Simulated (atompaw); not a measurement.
Ta: pseudopotential generation

- system: tantalum (Ta, Z = 73), core [Xe] 4f14, reference valence 5d3 6s2 6p0, valence charge 5.
- method: PAW (atompaw) potential, PBE, scalar-relativistic, made with atompaw 4.2.0.5

## Input
```
Ta 73
GGA-PBE scalarrelativistic loggrid 2001 logderivrange -2 5 176
6 6 5 4 0 0
6 1 0
5 2 3
0 0 0
c
c
c
c
c
v
c
c
c
c
v
c
c
v
c
2
3.00 2.65 2.35 1.80
y
1.75
n
y
0.75
n
y
0.5
n
modrrkj vanderbiltortho sinc
3 0 ultrasoft
3.00
3.00
3.00
3.00
3.00
3.00
```

The lines that ask for output files, and the closing END, are left off the end of the input.

Launched with:
```bash
atompaw < Ta.input > Ta.log
```

## Output
```
 Completed calculations for Ta (AE)

 Exchange-correlation type: GGA, Perdew-Burke-Ernzerhof

 Radial integration grid is logarithmic
 r0 =   9.3554737E-05 h =   6.8294958E-03   n =      2001 rmax =   8.0000000E+01

 Scalar relativistic calculation

 AEatom converged in  43 iterations
   nz     =  73.00
   delta  =       8.884285469357E-16

 All Electron Orbital energies:
  n  l      occupancy      energy
  1  0      2.0000000E+00 -4.9517611E+03
  2  0      2.0000000E+00 -8.5075511E+02
  3  0      2.0000000E+00 -1.9489399E+02
  4  0      2.0000000E+00 -3.9735982E+01
  5  0      2.0000000E+00 -5.3656030E+00
  6  0      2.0000000E+00 -4.0001938E-01
  2  1      6.0000000E+00 -7.4547659E+02
  3  1      6.0000000E+00 -1.6358634E+02
  4  1      6.0000000E+00 -2.9468056E+01
  5  1      6.0000000E+00 -2.8957808E+00
  6  1      0.0000000E+00 -1.0224205E-01
  3  2      1.0000000E+01 -1.2708084E+02
  4  2      1.0000000E+01 -1.6330929E+01
  5  2      3.0000000E+00 -2.6392425E-01
  4  3      1.4000000E+01 -1.8157344E+00

 Total energy
   Total                    :   -31209.11876369280071

 ---
 Completed calculations for Ta (SC)

 Exchange-correlation type: GGA, Perdew-Burke-Ernzerhof

 Radial integration grid is logarithmic
 r0 =   9.3554737E-05 h =   6.8294958E-03   n =      2001 rmax =   8.0000000E+01

 Scalar relativistic calculation

 SCatom converged in   2 iterations
   nz     =  73.00
   delta  =       2.320316089246E-18

 Valence Electron Orbital energies:
  n  l      occupancy      energy
   6  0      2.0000000E+00 -4.0001938E-01
   6  1      0.0000000E+00 -1.0224205E-01
   5  2      3.0000000E+00 -2.6392425E-01

 Total energy
   Total                    :   -31209.11876369312085
   Valence                  :     -635.43723314583258

 PAW parameters:
       lmax =            2
         rc =    3.0157205243774672
        irc =         1521
   rc_shape =    2.6668654622231638
    rc_vloc =    2.3583642982860913
    rc_core =    1.8068876600909891
   Vloc: Non norm-conserving form with l= 3;e=   0.0000E+00
   Projector type: modified RKKJ projectors + Vanderbilt ortho.
   Sinc^2 compensation charge shape zeroed at   2.6669E+00

 Number of basis functions     6
 No.   n  nodes  l      Energy         Cp coeff         Occ
  1    6    5    0   -0.4000194E+00 -0.2678234E+02  0.2000000E+01
  2  999    6    0    0.1750000E+01 -0.2208112E+00  0.0000000E+00
  3    6    4    1   -0.1022421E+00 -0.9446534E+01  0.0000000E+00
  4  999    5    1    0.7500000E+00  0.5963720E+00  0.0000000E+00
  5    5    2    2   -0.2639243E+00  0.1284657E+02  0.3000000E+01
  6  999    3    2    0.5000000E+00  0.1634083E+01  0.0000000E+00

 Eigenvalues of overlap operator (in the basis of projectors):
    1       -3.24835254E-01
    2        1.15948904E-03
    3        1.60593831E+00
    4        6.25130898E+00
    5        1.49906403E+01
    6        1.84390258E+01

The overlap operator has at least one negative eigenvalue!
It might be not positive definite...
Program is stopping.
This probably means that your projectors are too similar
or that your PAW basis is incomplete.
Advice: try to change your input parameters (f.i. : reference energies).
```

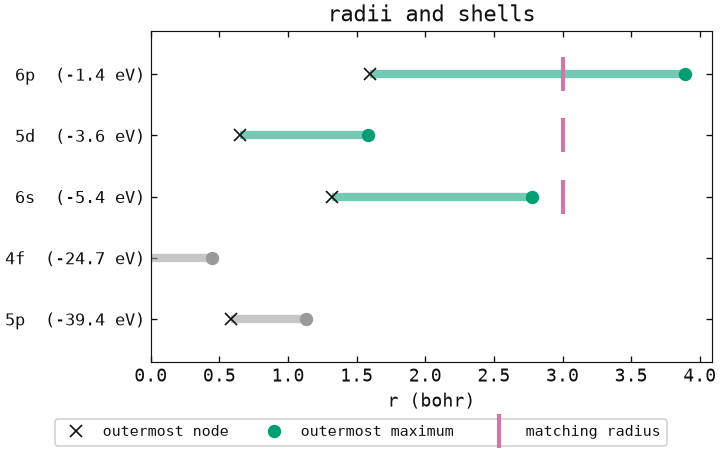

Fig. 1: Outer shells of the all-electron reference atom: each bar runs from the outermost node (or the nucleus) to the outermost maximum of u(r); the tick is the radius chosen for the pseudo-wave. Shells without a tick have no pseudo-wave of their own. Levels, nodes and maxima are from ld1.x, scalar-relativistic.

- Radii against the shells: 6s: 3.00 bohr, outside the maximum; 5d: 3.00 bohr, outside the maximum; 6p: 3.00 bohr, between node and maximum.

## Outcome

| quantity | value |
| --- | --- |
| outcome | ended with an error |
| hardware | 1 CPU thread, shared host |
| wall time | 9.7 s |

## What went wrong

The generator stopped with the message “atompaw: The overlap operator has at least one negative eigenvalue!”. In words: the overlap operator built from these waves and projectors is not positive definite.
